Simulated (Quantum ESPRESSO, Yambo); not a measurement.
# Quasiparticle gap of PbF2 (1T monolayer) in Yambo, part 2 of 2

Aim: the G0W0 gap of PbF2 (1T monolayer) on PBE, step by step.

Quantum ESPRESSO 7.5 and Yambo 5.3.0; PBE and many-body steps on it, plane waves. Known limits of the many-body steps: not at the basis limit; no spin-orbit coupling.

So far. Step 3 (Bands along the symmetry lines): The gap is 3.500 eV, as in the run before at this level. Step 4 (Empty states on the mesh, 6×6×1 mesh, 65 bands): On this mesh the gap is 3.500 eV.

## (5) Conversion and set-up

This step: Yambo 5.3.0; conversion and set-up on PBE, plane waves, norm-conserving pseudopotentials.

The states are converted to the many-body program's format and the q mesh is built.

Run with:

```sh
> (cd o/x.save; p2y > p2y.log; mv SAVE ../..); yambo > setup.log
```

What it wrote:

```text
 Yambo, version 5.3.0

 [02] CORE Variables Setup
 =========================

  [02.01] Unit cells
  ==================

  Cell kind             :  HCP
  Atoms in the cell     :  Pb  F
  number of Pb atoms    :  1
  number of F  atoms    :  2

  List of atomic masses
  Mass of Pb    :  207.2000
  Mass of F     :  18.99800

  List of atomic coordinates    : [cc]
  Pb1       :   0.00000   0.00000  13.22808  order 1
  F1       : -0.53879E-09   4.0393       15.509      order 2
  F2       :   3.49813   2.01965  10.94682  order 3

  Alat factors          :   6.99627   6.05894  26.45617 [a.u.]
  Direct lattice volume :   1121.48    [a.u.]
  Direct lattice vectors:  A[ 1 ]  A[ 2 ]  A[ 3 ]
   A[ 1 ]:   1.0000      0.62378E-10   0.0000      [iru]
    6.9963      0.37795E-09   0.0000      [cc]
   A[ 2 ]: -0.500000  1.000000  0.000000  [iru]
  -3.498133  6.058945  0.000000  [cc]
   A[ 3 ]:  0.000000  0.000000  1.000000  [iru]
    0.00000   0.00000  26.45617  [cc]

  Recip. lattice volume :  0.221182 [a.u.]
  Recip. lattice vectors:  B[ 1 ]  B[ 2 ]  B[ 3 ]
   B[ 1 ]:  1.000000  0.500000  0.000000  [iku]
   0.898077  0.518505 -0.000000  [cc]
   B[ 2 ]: -0.62378E-10   1.0000       0.0000      [iku]
  -0.56020E-10   1.0370       0.0000      [cc]
   B[ 3 ]:  0.000000  0.000000  1.000000  [iku]
   0.000000 -0.000000  0.237494  [cc]

  [02.02] Symmetries
  ==================

  Inversion symmetry    : yes
  Spatial inversion     : yes
  Inversion index       :   7
  K-space Time-reversal : no
  Magnetic symmetries   : no
  Group table correct   : yes
  Symmetries units      :  [cc]

   [S  1]:   1.0000     -0.10144E-25   0.0000      0.42287E-17   1.0000       0.0000       0.0000       0.0000       1.0000
   [S  2]:   1.0000      0.10804E-09   0.0000      0.93567E-10  -1.0000       0.0000       0.0000       0.0000      -1.0000
   [S  3]: -0.500000  0.866025  0.000000 -0.866025 -0.500000  0.000000  0.000000  0.000000  1.000000
[...]
[S 11]:  0.500000  0.866025  0.000000  0.866025 -0.500000  0.000000  0.000000  0.000000  1.000000
   [S 12]:  0.500000 -0.866025  0.000000 -0.866025 -0.500000  0.000000  0.000000  0.000000  1.000000

  [02.03] Reciprocal space
  ========================

  nG shells         :   4602
  nG charge         :  100533
  nG WFs            :  15263
  nC WFs            :  12578
  G-vecs. in first 80 shells:  [ Number ]
     1    3    5    7    9   15   27   39   41
    53   65   67   79   81   93   99  111  123
   125  137  149  161  167  179  191  193  205
[...]
809   821   823   835   841   853   865   889
  ...
  Shell energy in first 80 shells:  [ mHa ]
[...]
4779.13      4839.25      4867.45      4952.06      4970.95      5025.49      5093.07      5145.75      5290.48
    5303.79      5527.54      5544.30      5563.19      5568.77      5674.13      5854.52      6048.20      6065.24
[...]
K/Q-points units:
  rlu = crystal or reduced units; cc = cartesian coordinates; iku = interal k-units

  K [1]          [rlu]:  0.000000  0.000000  0.000000
         WF components:  12565
  K [2]          [rlu]: -0.10160E-26  0.16667       0.0000
         WF components:  12559
  K [3]          [rlu]:  0.76615E-26  0.33333       0.0000
         WF components:  12531
  K [4]          [rlu]: -0.82071E-26 -0.50000       0.0000
         WF components:  12578
  K [5]          [rlu]:  0.166667  0.166667  0.000000
         WF components:  12550
  K [6]          [rlu]:  0.166667  0.333333  0.000000
         WF components:  12555
  K [7]          [rlu]:  0.333333  0.333333  0.000000
         WF components:  12564

  [02.05] Energies & Occupations
  ==============================

  [X] === General ===
  [X] Electronic Temperature                        :  0.000000  0.000000 [eV K]
  [X] Bosonic    Temperature                        :  0.000000  0.000000 [eV K]
  [X] Finite Temperature mode                       : no
  [X] El. density                                   :  0.21663E+24 [cm-3]
  [X] Fermi Level                                   : -2.970215 [eV]

  [X] === Gaps and Widths ===
  [X] Conduction Band Min                           :  3.500473 [eV]
  [X] Valence Band Max                              :  0.000000 [eV]
  [X] Filled Bands                                  :  18
  [X] Empty Bands                                   :   19   65
  [X] Direct Gap                                    :  4.397945 [eV]
  [X] Direct Gap localized at k                     :   4
  [X] Indirect Gap                                  :  3.500473 [eV]
  [X] Indirect Gap between kpts                     :   7   1
  [X] Last valence band width                       :  1.300496 [eV]
  [X] 1st conduction band width                     :  2.053853 [eV]

  E @ K [1]:  [eV]
  -137.7865  -79.5016  -79.4793  -79.4793  -21.2786  -20.9988  -15.0003  -15.0003
[...]
occ @ K [1]
[...]
E @ K [2]:  [eV]
[...]
occ @ K [2]
[...]
E @ K [3]:  [eV]
[...]
occ @ K [3]
[...]
E @ K [4]:  [eV]
[...]
occ @ K [4]
[...]
E @ K [5]:  [eV]
[...]
occ @ K [5]
[...]
E @ K [6]:  [eV]
[...]
occ @ K [6]
[...]
E @ K [7]:  [eV]
[...]
occ @ K [7]
[...]
0.000000  0.000000  0.000000  0.000000  0.000000  0.000000  0.000000  0.000000
   0.000000  0.000000  0.000000  0.000000  0.000000  0.000000  0.000000  0.000000

 [03] Transferred momenta grid and indexing
 ==========================================

 IBZ Q-points                                      :   7
 BZ  Q-points                                      :   36

 K/Q-points units:
 rlu = crystal or reduced units; cc = cartesian coordinates; iku = interal k-units

 Q [1]          [rlu]:  0.000000  0.000000  0.000000
 Q [2]          [rlu]:  0.81382E-18  0.16667       0.0000
 Q [3]          [rlu]:  0.16276E-17  0.33333       0.0000
 Q [4]          [rlu]: -0.24415E-17 -0.50000       0.0000
 Q [5]          [rlu]:  0.166667  0.166667  0.000000
 Q [6]          [rlu]:  0.166667  0.333333  0.000000
 Q [7]          [rlu]:  0.333333  0.333333  0.000000

  [03.01] X indexes
  =================

   [03.01.01] Sigma indexes
   ========================

 [06] Game Over & Game summary
```

## (6) Screening and self-energy, 6×6×1 mesh, 65 bands, screening to 74.8 eV

Now the one-shot GW correction: screening in the RPA, then the self-energy of the levels asked for.

This step: G0W0 on PBE, plane waves, norm-conserving pseudopotentials.

gw1.in reads:

```
HF_and_locXC
gw0
dyson
ppa
em1d
rim_cut
rim_w
RandQpts= 3000000
RandGvec= 100 RL
CUTGeo= "slab z"
RandGvecW= 9 RL
EXXRLvcs= 76 Ry
VXCRLvcs= 304 Ry
Chimod= "HARTREE"
% BndsRnXp
 1 | 65 |
%
NGsBlkXp= 5.5 Ry
% LongDrXp
 1 | 1 | 0 |
%
% GbndRnge
 1 | 65 |
%
DysSolver= "n"
ExtendOut
PPAPntXp= 27.21138 eV
% QPkrange
 1 | 7 | 12 | 23 |
%
```

Run with:

```sh
> OMP_NUM_THREADS=1 mpirun -n 4 yambo -F gw1.in -J gw1 -C gw1 > gw1.log
```

What it wrote:

```text
 Yambo, version 5.3.0

 [02] CORE Variables Setup
 =========================

  [... cell, symmetries and grids as in the set-up ...]

  [02.05] Energies & Occupations
  ==============================

  [X] === General ===
  [X] Electronic Temperature                        :  0.000000  0.000000 [eV K]
  [X] Bosonic    Temperature                        :  0.000000  0.000000 [eV K]
  [X] Finite Temperature mode                       : no
  [X] El. density                                   :  0.21663E+24 [cm-3]
  [X] Fermi Level                                   : -2.970215 [eV]

  [X] === Gaps and Widths ===
  [X] Conduction Band Min                           :  3.500473 [eV]
  [X] Valence Band Max                              :  0.000000 [eV]
  [X] Filled Bands                                  :  18
  [X] Empty Bands                                   :   19   65
  [X] Direct Gap                                    :  4.397945 [eV]
  [X] Direct Gap localized at k                     :   4
  [X] Indirect Gap                                  :  3.500473 [eV]
  [X] Indirect Gap between kpts                     :   7   1
  [X] Last valence band width                       :  1.300496 [eV]
  [X] 1st conduction band width                     :  2.053853 [eV]

 [03] Transferred momenta grid and indexing
 ==========================================

 IBZ Q-points                                      :   7
 BZ  Q-points                                      :   36

 K/Q-points units:
 rlu = crystal or reduced units; cc = cartesian coordinates; iku = interal k-units

 Q [1]          [rlu]:  0.000000  0.000000  0.000000
 Q [2]          [rlu]:  0.81382E-18  0.16667       0.0000
 Q [3]          [rlu]:  0.16276E-17  0.33333       0.0000
 Q [4]          [rlu]: -0.24415E-17 -0.50000       0.0000
 Q [5]          [rlu]:  0.166667  0.166667  0.000000
 Q [6]          [rlu]:  0.166667  0.333333  0.000000
 Q [7]          [rlu]:  0.333333  0.333333  0.000000

 [04] Coloumb potential Random Integration (RIM)
 ===============================================

 Performing RIM of v_slab

  [04.01] RIM initialization
  ==========================

  * Diagonal components only detected *

  8 x (sBL volume)        :  0.049152 [a.u.]
  sBZ random points       :  3000000
  Points outside the sBZ  :  24000829
  RL volume               :  0.221182 [a.u.]
  Integrated volume       :  0.221174 [a.u.]

  [04.02] RIM integrals
  =====================

  Gamma point sphere radius             :  0.040582 [a.u.]
  Points outside the sphere             :  2398884
  [Int_sBZ(q=0) 1/q^2]*(Vol_sBZ)^(-1/3) =:  7.470129
                                 should be <:  7.795600

  Summary of Coulomb integrals for non-metallic bands |Q|[au] RIM/Bare

  Q [1] 0.100000E-4 0.958249 * Q [2] 0.172835 0.989813
  Q [5] 0.299359 1.022312 * Q [3] 0.345670 1.022128
  Q [6] 0.457278 1.017295 * Q [4] 0.518505 1.014372
  Q [7] 0.598718 1.011315
  Non-periodic chartesian directions : none
  Optical renormalization            :  26.45617 [au]
  Polarizability dimension           : length

 [05] Coloumb potential CutOffslab
 =================================

 Cut directionsZ
 Slab Cutoff:Z
 Symmetry test passed : yes

 [06] Dipoles
 ============

  [06.01] Setup: observables and procedures
  =========================================

  [WARNING] [x,Vnl] slows the Dipoles computation. To neglect it rename the ns.kb_pp file

 [07] Dynamic Dielectric Matrix (PPA)
 ====================================

 [WR./gw1//ndb.pp]---------------------------------------------------------------
  Brillouin Zone Q/K grids (IBZ/BZ)                :    7   36    7   36
  RL vectors                                       :  15277 [WF]
  Coulomb cutoff potential                         : slab z
  Electronic Temperature                           :  0.000000 [K]
  Bosonic    Temperature                           :  0.000000 [K]
  PPA    diel. fun.  energies                      : Perdew, Burke & Ernzerhof(X)+Perdew, Burke & Ernzerhof(C)
  wavefunctions                                    : Perdew, Burke & Ernzerhof(X)+Perdew, Burke & Ernzerhof(C)
  Global Gauge                                     : length
  X matrix size                                    :  303
  X band range                                     :    1   65
  X e/h energy range                               : -1.000000 -1.000000 [eV]
  X Time ordering                                  : R
  X Hxc Kernel                                     : HARTREE
  X Drude frequency                                :  0.000000  0.000000
  X poles                                          :  100.0000 [o/o]
  RL vectors in the sum                            :  15277
  [r,Vnl] included                                 : yes
  Field direction                                  :  0.707107E-5  0.707107E-5   0.00000
  BZ energy Double Grid                            : no
  BZ energy DbGd points                            : 0
  BZ Q point size factor                           : -1.000000
  X Optical Averaged directions                    : none

 [08] Local Exchange-Correlation + Non-Local Fock
 ================================================

 [VXC] Plane waves :  100533
 [EXS] Plane waves :  12589

 QP @ state[ 1 ] K range:   1   7
 QP @ state[ 1 ] b range:  12  23

 [xc] Functional : Perdew, Burke & Ernzerhof(X)+Perdew, Burke & Ernzerhof(C)
 [xc] LIBXC used to calculate xc functional
  PP Number of Atomic Species                      :  2
  NLCC RL compoments                               :  100533
  PP Number of Atomic Species                      :  2
  NLCC RL compoments                               :  100533

 [xc] E_xc :  -25.19503 [Ha]
      E_xc :  -50.39006 [Ry]

  Local XC kind (lXC) : Perdew, Burke & Ernzerhof(X)+Perdew, Burke & Ernzerhof(C)
  Non-Local XC kind (nlXC) : Hartree-Fock

  Corrections @ K [1] :  [eV]
 <12|nlXC|12> = -20.50254 -0.11856E-16 <12|lXC|12> = -15.15449  0.37763E-15
 <13|nlXC|13> = -29.08419 -0.55430E-18 <13|lXC|13> = -21.55564  0.000000
 <14|nlXC|14> = -29.08419 -0.72308E-17 <14|lXC|14> = -21.55565  0.000000
 <15|nlXC|15> = -29.56406  0.14041E-17 <15|lXC|15> = -22.17764 -0.56645E-15
 <16|nlXC|16> = -29.56407  0.36337E-17 <16|lXC|16> = -22.17763  0.18882E-15
 <17|nlXC|17> = -29.20406  0.52766E-17 <17|lXC|17> = -21.53880 -0.18882E-15
 <18|nlXC|18> = -26.14127  0.45433E-17 <18|lXC|18> = -20.19189  0.000000
 <19|nlXC|19> = -5.699691 -0.16087E-17 <19|lXC|19> = -9.433794  0.18882E-15
 <20|nlXC|20> = -1.017849  0.12249E-18 <20|lXC|20> = -2.381187 -0.47204E-16
 <21|nlXC|21> = -0.806449  0.49569E-19 <21|lXC|21> = -2.407061 -0.28323E-15
[...]
Corrections @ K [2] :  [eV]
[...]
Corrections @ K [3] :  [eV]
[...]
Corrections @ K [4] :  [eV]
[...]
Corrections @ K [5] :  [eV]
[...]
Corrections @ K [6] :  [eV]
[...]
Corrections @ K [7] :  [eV]
[...]
<19|nlXC|19> = -10.24881 -0.15495E-17 <19|lXC|19> = -14.31992 -0.94408E-16
 <20|nlXC|20> = -10.24878  0.45766E-18 <20|lXC|20> = -14.31986  0.94408E-16
 <21|nlXC|21> = -8.257055  0.75322E-19 <21|lXC|21> = -12.68760 -0.94408E-16
 <22|nlXC|22> = -1.784807  0.31892E-19 <22|lXC|22> = -4.830113  0.000000
 <23|nlXC|23> = -1.784764 -0.67918E-19 <23|lXC|23> = -4.830048  0.47204E-16

  [08.01] Hartree-Fock occupations report
  =======================================

  [Hartree-Fock] === General ===
  [Hartree-Fock] Electronic Temperature             :  0.000000  0.000000 [eV K]
  [Hartree-Fock] Bosonic    Temperature             :  0.000000  0.000000 [eV K]
  [Hartree-Fock] Finite Temperature mode            : no
  [Hartree-Fock] El. density                        :  0.21663E+24 [cm-3]
  [Hartree-Fock] Fermi Level                        : -2.970215 [eV]

  [Hartree-Fock] === Gaps and Widths ===
  [Hartree-Fock] Conduction Band Min                :  7.234576 [eV]
  [Hartree-Fock] Valence Band Max                   : -4.649525 [eV]
  [Hartree-Fock] Filled Bands                       :  18
  [Hartree-Fock] Empty Bands                        :   19   65
  [Hartree-Fock] Direct Gap                         :  12.75523 [eV]
  [Hartree-Fock] Direct Gap localized at k          :   4
  [Hartree-Fock] Indirect Gap                       :  11.88410 [eV]
  [Hartree-Fock] Indirect Gap between kpts          :   7   1
  [Hartree-Fock] Last valence band width            :  2.600355 [eV]
  [Hartree-Fock] 1st conduction band width          :  2.390855 [eV]

 [09] Dyson equation: Newton solver
 ==================================

  [09.01] RIM-W interpolation
  ===========================

  [WARNING] RIM-W works only for 2D semiconductors with slab cutoff
  Found compatible q grid: 2D
  q_min[ 1 ]:  0.16667      0.22277E-11   0.0000     [rlu]
   0.166667  0.083333  0.000000 [iku]
  q_min[ 2 ]:  0.27858E-11  0.16667       0.0000     [rlu]
  -0.76105E-11  0.16667       0.0000     [iku]
  G-vectors :   9
  G-vectors loaded:   61
  Number of interpolated frequencies:  2

  Evaluating coefficients q = 0
  Evaluating coefficients q = 0

  [09.02] RIM-W integrals
  =======================

  8 x (sBL volume)        :  0.049152 [a.u.]
  sBZ random points       :  3000000
  Points outside the sBZ  :  24000829
  RL volume               :  0.221182 [a.u.]
  Integrated volume       :  0.221174 [a.u.]

  [09.03] RIM integrals
  =====================

  Comparison between head Wc = W - v averages: < Wc > [au] RIM-W/RIM

   < -Wc [Q = 1] > 0.134248E-1 0.699344E-5 * < -Wc [Q = 2] > 0.003298 0.003164
   < -Wc [Q = 3] > 0.656397E-3 0.645307E-3 * < -Wc [Q = 4] > 0.223461E-3 0.221208E-3
   < -Wc [Q = 5] > 0.943081E-3 0.924649E-3 * < -Wc [Q = 6] > 0.316076E-3 0.312691E-3
   < -Wc [Q = 7] > 0.148369E-3 0.147348E-3

  Comparison between head Wc = W - v averages: < Wc > [au] RIM-W/RIM

   < -Wc [G = 1,G`=0] > 0.134248E-1 0.699344E-5 * < -Wc [G = 2,G`=0] >-0.001338 0.000000
   < -Wc [G = 3,G`=0] >-0.001337 0.000000 * < -Wc [G = 4,G`=0] > 0.699226E-4  0.00000
   < -Wc [G = 5,G`=0] > 0.698991E-4  0.00000 * < -Wc [G = 6,G`=0] > 0.348822E-5  0.00000
   < -Wc [G = 7,G`=0] > 0.351537E-5  0.00000 * < -Wc [G = 8,G`=0] >-0.894325E-5  0.00000
   < -Wc [G = 9,G`=0] >-0.894518E-5  0.00000

 [10] G0W0 (W PPA)
 =================

 [  GW  ] Bands range     :    1   65
 [GW/PPA] G damping       :  0.100000 [eV]

 QP @ state[ 1 ] K range:   1   7
 QP @ state[ 1 ] b range:  12  23

  Sc/G bands                                       :    1   65
  Sc/G damping                                     :  0.100000 ev
  Sc bands terminator                              : no
  Sx RL components                                 :  12589

  QP @ state[ 1 ] K range                          :   1   7
  QP @ state[ 1 ] b range                          :  12  23
  GF energies kind                                 : Perdew, Burke & Ernzerhof(X)+Perdew, Burke & Ernzerhof(C)
  GF WF`s kind                                     : Perdew, Burke & Ernzerhof(X)+Perdew, Burke & Ernzerhof(C)
  Xs energies kind                                 : Perdew, Burke & Ernzerhof(X)+Perdew, Burke & Ernzerhof(C)
  Xs WF`s kind                                     : Perdew, Burke & Ernzerhof(X)+Perdew, Burke & Ernzerhof(C)

 [14] Game Over & Game summary
```

This step gave:

```yaml
g0w0_gap_on_the_mesh: 6.214 eV
starting_gap_on_the_mesh: 3.500 eV
k_of_the_valence_top: 0.3333, 0.3333, 0
k_of_the_conduction_bottom: 0, 0, 0
least_direct_g0w0_gap_on_the_computed_points: 7.376 eV
z_at_the_valence_top: 0.8021
z_at_the_conduction_bottom: 0.8745
```

The gap on the mesh goes from 3.50 eV to 6.21 eV, a correction of +2.71 eV.

Limits: finite bands, cutoff and mesh; no spin-orbit coupling. v1 is the top filled band, c1 the lowest empty one. Levels before and after the correction, in eV, zero at the valence-band top of each column:

|  | conduction bottom | valence top |
| --- | --- | --- |
| Kohn-Sham | 3.50 | 0.00 |
| G0W0 | 6.21 | 0.00 |

|  | level | energy (eV) |
| --- | --- | --- |
| Kohn-Sham | Γ v3 | -2.364 |
| Kohn-Sham | Γ v2 | -2.277 |
| Kohn-Sham | Γ v1 | -1.300 |
| Kohn-Sham | Γ c1 | 3.500 |
| Kohn-Sham | Γ c2 | 6.924 |
| Kohn-Sham | Γ c3 | 7.725 |
| Kohn-Sham | (0.333 0.333 0) v3-v2 | -2.210 |
| Kohn-Sham | (0.333 0.333 0) v1 | 0.000 |
| Kohn-Sham | (0.333 0.333 0) c1-c2 | 5.554 |
| Kohn-Sham | (0.333 0.333 0) c3 | 6.464 |
| G0W0 | Γ v3 | -2.819 |
| G0W0 | Γ v2 | -2.834 |
| G0W0 | Γ v1 | -1.703 |
| G0W0 | Γ c1 | 6.214 |
| G0W0 | Γ c2 | 8.494 |
| G0W0 | Γ c3 | 9.414 |
| G0W0 | (0.333 0.333 0) v3-v2 | -2.726 |
| G0W0 | (0.333 0.333 0) v1 | 0.000 |
| G0W0 | (0.333 0.333 0) c1-c2 | 8.730 |
| G0W0 | (0.333 0.333 0) c3 | 9.786 |

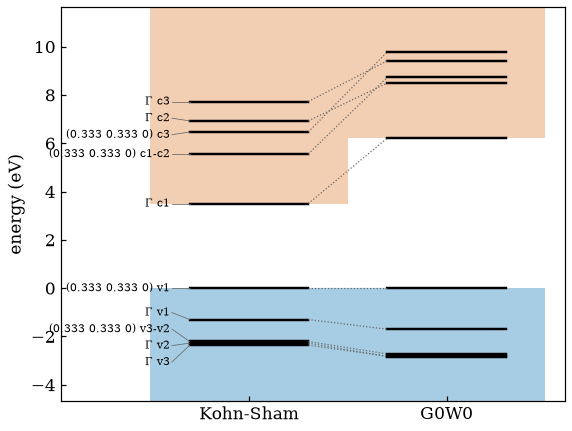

Levels before and after the correction. Shaded: valence and conduction bands.

## (7) Where the time went

Times are wall times on the hardware named with each run, good to a factor of about two.

| step | time | memory (GiB) |
| --- | --- | --- |
| ground state | 13 s | 0.53 |
| bands along the symmetry lines | 6.8 s | 0.42 |
| empty states on the mesh | 11 s | 0.6 |

## (8) Results

| Quantity | Value |
| --- | --- |
| PBE gap | 3.50 eV, indirect |
| G0W0 gap on the mesh | 6.21 eV |
| GW settings | 6×6×1 mesh, 65 bands, screening to 74.8 eV, Godby-Needs plasmon pole |
| known limits | not at the basis limit; no spin-orbit coupling |

G0W0 moves the gap on the mesh from 3.50 eV to 6.21 eV (+2.71 eV), with Z of 0.80 and 0.87 at the edges. The dearest step here is «screening and self-energy». Bands and cutoff are finite, so the gap is not at the basis limit. The miss can reach some tenths of an eV and take either sign; the mesh is an error of its own. Where an edge is built on 6p states of lead, bismuth or thallium, scalar-relativistic gaps usually stand too wide, by a few tenths to over one eV. The many-body steps are scalar-relativistic: spin-orbit coupling is not in them.

[Paths, hosts, dates, memory and timing lines, banners, echoed tables and standing remarks are left out of the program output.]

[Logs are printed without paths, hosts, clocks, repeated set-up lines and the standing remarks that a program may print on its own settings, such as how far it seeks lower states.]

[Runs of the session that timed out or met a known fault of the program may be left out.]

[Hosts, paths, dates, database ids (printed as entryN), source tags and the programs' standing remarks are cut or masked in the printed files.]
